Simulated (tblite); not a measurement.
# Run report: C4GaN4 (charge −1), property calculation

- system: C4GaN4, charge −1, SMILES N#[C][Ga-]([C]#N)([C]#N)[C]#N
- method: GFN2-xTB, R-SCC (tblite 0.8.0)

The geometry comes from this level: GFN2-xTB.

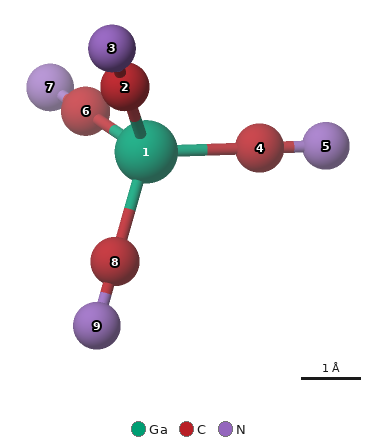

**Figure 1.** The structure (ball-and-stick view, seen at a tilt; atoms are numbered from 1 in the order of the input). Sticks mark near contacts. Bond lengths as drawn: C–Ga 1.97 Å and C–N 1.15 Å.

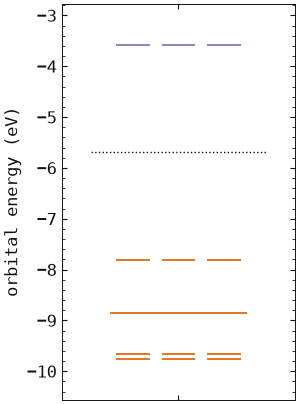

**Figure 2.** Orbital energies near the frontier; the dotted line parts filled from empty levels, and levels within 0.02 eV of each other stand side by side. Highest filled −7.81 eV, lowest empty −3.58 eV, 4.23 eV apart.

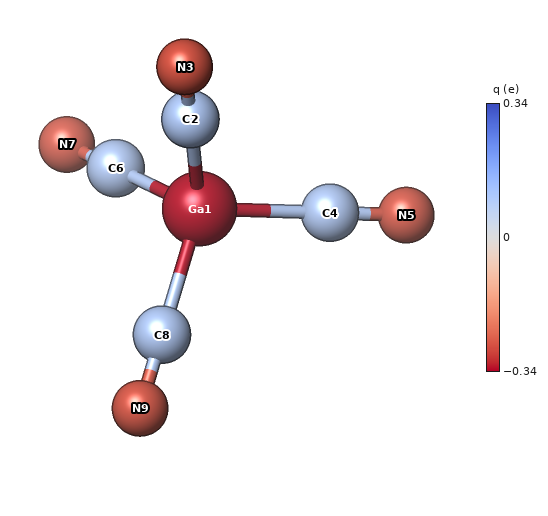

**Figure 3.** Mulliken charges, as the colour of each atom (ball-and-stick view, seen at a tilt; atoms are numbered from 1 in the order of the input). By element: Ga −0.33, C +0.10 and N −0.26 e.

The input and output of the run follow.

Input file (xtb_job.py):
```python
"""GFN2-xTB single point with population analysis"""
import json
import numpy as np
from tblite.interface import Calculator

symbols = ["Ga", "C", "N", "C", "N", "C", "N", "C", "N"]
numbers = np.array([31, 6, 7, 6, 7, 6, 7, 6, 7])
positions = np.array([
    [0.000930, -0.000480, 0.000830],
    [0.007110, -0.008320, 1.969720],
    [0.004370, -0.009950, 3.121280],
    [1.854590, -0.001220, -0.662270],
    [2.938190, -0.001080, -1.052030],
    [-0.926780, 1.610770, -0.647030],
    [-1.468090, 2.553990, -1.025660],
    [-0.932720, -1.602840, -0.659210],
    [-1.477600, -2.540860, -1.045630],
]) / 0.5291772  # angstrom to bohr

calc = Calculator("GFN2-xTB", numbers, positions, charge=-1, uhf=0)
calc.add("bond-orders")
calc.add("molecular-multipoles")
result = calc.singlepoint()

thr = 0.1
print(f"Energy: {result.get('energy') * 627.5095:.8f} kcal/mol")
eps = np.atleast_2d(result.get("orbital-energies")) * 27.211386
occ = np.atleast_2d(result.get("orbital-occupations"))
filled = occ.sum(axis=0) if eps.shape[0] == 1 else occ[0]
homo = np.nonzero(filled > 0.5)[0].max()
print("  MO   occupation   energy/eV")
for i in range(max(0, homo - 4), min(eps.shape[1], homo + 5)):
    print(f"{i + 1:4d} {filled[i]:10.4f} {eps[0, i]:12.4f}")
mu = result.get("dipole") * 2.541746
print(f"|mu|: {np.linalg.norm(mu):.4f} D, components " + " ".join(f"{c:.4f}" for c in mu))
q = result.get("charges")
print("atom     charge    atomic energy/Eh")
for i, (s, e) in enumerate(zip(symbols, result.get("energies"))):
    print(f"{s:<2}{i + 1:<3} {q[i]:9.4f} {e:14.6f}")
bo = result.get("bond-orders")
bo = bo[..., 0] if bo.ndim == 3 else bo
print("Wiberg-Mayer bond orders above {}:".format(thr))
for i in range(len(symbols)):
    for k in range(i):
        if bo[i, k] > thr:
            print(f"  {symbols[k]}{k + 1}-{symbols[i]}{i + 1}  {bo[i, k]:.3f}")
print("traceless quadrupole (xx xy yy xz yz zz, e bohr^2):", np.round(result.get("quadrupole"), 4))
out = {k: np.asarray(result.get(k)).tolist() for k in ("energy", "gradient", "charges", "dipole", "orbital-energies", "orbital-occupations", "bond-orders", "energies", "quadrupole")}
out.update(symbols=symbols, positions=(positions * 0.529177210903).tolist())
json.dump(out, open("results.json", "w"))
```

Launched with:
```bash
python xtb_job.py
```

Log:
```
------------------------------------------------------------
  cycle        total energy    energy error   density error
------------------------------------------------------------
      1     -20.79795282993  -2.1216340E+01   4.0940037E-01
      2     -20.76867484675   2.9277983E-02   3.2191749E-01
      3     -21.41908067990  -6.5040583E-01   1.7699438E-01
      4     -21.52806919184  -1.0898851E-01   2.8389311E-02
      5     -21.52948930085  -1.4201090E-03   2.3964593E-02
      6     -21.53474226978  -5.2529689E-03   7.4563838E-03
      7     -21.53505803374  -3.1576396E-04   2.6532068E-03
      8     -21.53510923365  -5.1199907E-05   1.3606354E-03
      9     -21.53511890526  -9.6716063E-06   9.6746138E-04
     10     -21.53512587338  -6.9681198E-06   5.6294380E-04
     11     -21.53512918506  -3.3116836E-06   1.3942034E-04
     12     -21.53512941316  -2.2809888E-07   2.5660391E-05
     13     -21.53512941958  -6.4198389E-09   4.5787651E-06
------------------------------------------------------------

 total:                                   0.006 sec
Energy: -13513.49829451 kcal/mol
  MO   occupation   energy/eV
  16     2.0000      -9.6589
  17     2.0000      -8.8477
  18     2.0000      -7.8142
  19     2.0000      -7.8127
  20     2.0000      -7.8122
  21     0.0000      -3.5829
  22     0.0000      -3.5803
  23     0.0000      -3.5746
  24     0.0000      -3.2050
|mu|: 0.0092 D, components 0.0064 -0.0034 0.0058
atom     charge    atomic energy/Eh
Ga1     -0.3271      -1.550505
C 2      0.0961      -2.065603
N 3     -0.2643      -2.930548
C 4      0.0960      -2.065606
N 5     -0.2643      -2.930553
C 6      0.0960      -2.065625
N 7     -0.2643      -2.930535
C 8      0.0960      -2.065608
N 9     -0.2643      -2.930546
Wiberg-Mayer bond orders above 0.1:
  Ga1-C2  0.848
  Ga1-N3  0.140
  C2-N3  2.856
  Ga1-C4  0.848
  Ga1-N5  0.140
  C4-N5  2.856
  Ga1-C6  0.848
  Ga1-N7  0.140
  C6-N7  2.856
  Ga1-C8  0.848
  Ga1-N9  0.140
  C8-N9  2.856
traceless quadrupole (xx xy yy xz yz zz, e bohr^2): [ 0.0223 -0.009   0.0044  0.1111 -0.0334 -0.0267]
```

Results in brief:

- outcome: converged
- total energy: −21.535129 hartree
- basis functions: 41
- largest force: 0.007 eV/Å
- HOMO: −7.81 eV
- LUMO: −3.58 eV
- hardware: 1 thread of Arm Neoverse V1, 24 GiB of memory available, shared host
- peak memory: 0.041 GiB

Run time: the tblite run behind this (9 atoms in its input) took 0.14 s of wall time on one thread of Arm Neoverse V1. The machine was shared with other jobs.
